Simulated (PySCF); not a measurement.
## Electronic structure of C4H8BrCuS (SMILES [Br][Cu]<-[S]1CCCC1) in real space

Input file:

```
{"job": {"kind": "uv", "xc": "CAM-B3LYP", "basis": "def2-SVPD", "ip": true, "nstates": 15}, "charge": 0, "multiplicity": 1}
Cu     1.225666     1.080670    -2.005160
S      1.173590     1.118906     0.205700
C      1.200594    -0.707655     0.517110
C     -0.227558    -1.101148     0.879972
C     -1.168766    -0.167596     0.128833
C     -0.653943     1.236999     0.388882
H      1.923677    -0.908424     1.319250
H      1.548668    -1.199826    -0.400666
H     -0.408556    -2.159620     0.639477
H     -0.381363    -0.981010     1.964873
H     -1.134990    -0.376004    -0.954432
H     -2.213081    -0.274362     0.460671
H     -1.024006     1.989377    -0.320062
H     -0.869355     1.574764     1.413991
Br     0.976663     0.798809    -4.194441
```

Run with:

```sh
OMP_NUM_THREADS=1 python probes_run.py task.json out
```

Geometry: PBE0-D3(BJ)/def2-SVP.

Level of theory: PySCF, CAM-B3LYP/def2-SVPD, SCF density, gas phase.

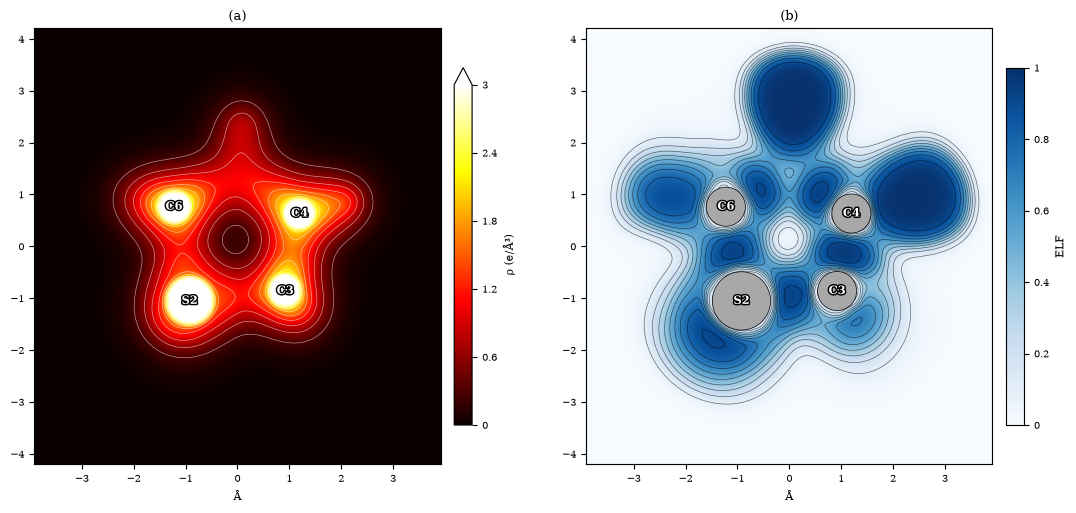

Figure 1. (a) total electron density; (b) electron localisation function on the plane of atoms C3, S2 and C6. Grey discs cover the atomic cores in the ELF map.

Describe what can be read from this map.

The section cuts through S and C sites. C–C (1.53 Å): the density is about 1.7 e/Å³ at the midpoint; the ELF peaks at about 0.95 between the atoms: a shared electron pair. C–S (1.84 Å): the density is about 1.2 e/Å³ at the midpoint; the ELF peaks at about 0.95 between the atoms: localised, covalent bonding.

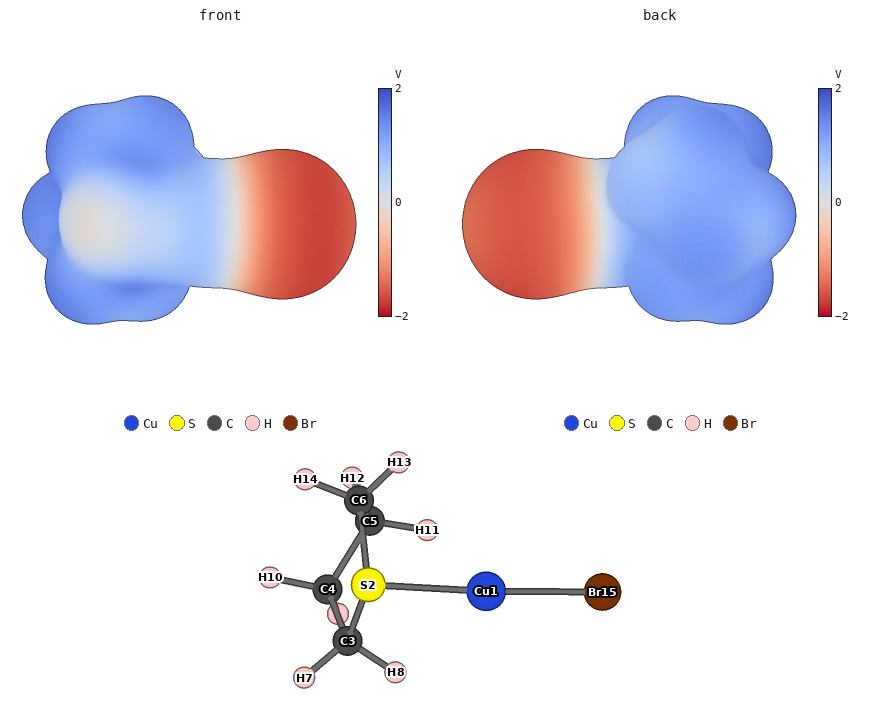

Figure 2. The electrostatic potential painted on the density surface at 0.002 e/bohr³, seen from the front and from behind; the colour scale runs from red (negative) to blue (positive). The bare structure is drawn below in the same view.

Which sites attract a positive test charge, and which a negative one?

A positive charge is drawn to the negative regions and a negative charge to the positive ones. The most negative region (about −1.7 V, or −39 kcal/mol for a unit charge) lies over Br15, the most positive (about +1.5 V, or +35 kcal/mol for a unit charge) over H7 and H14.

Time and hardware: the TDDFT CAM-B3LYP/def2-SVPD run behind this (15 atoms in its input) took 7.7 min of wall time on one thread of Arm Neoverse V2, with a peak memory of 1.6 GiB. The host was shared, so the time is rough.
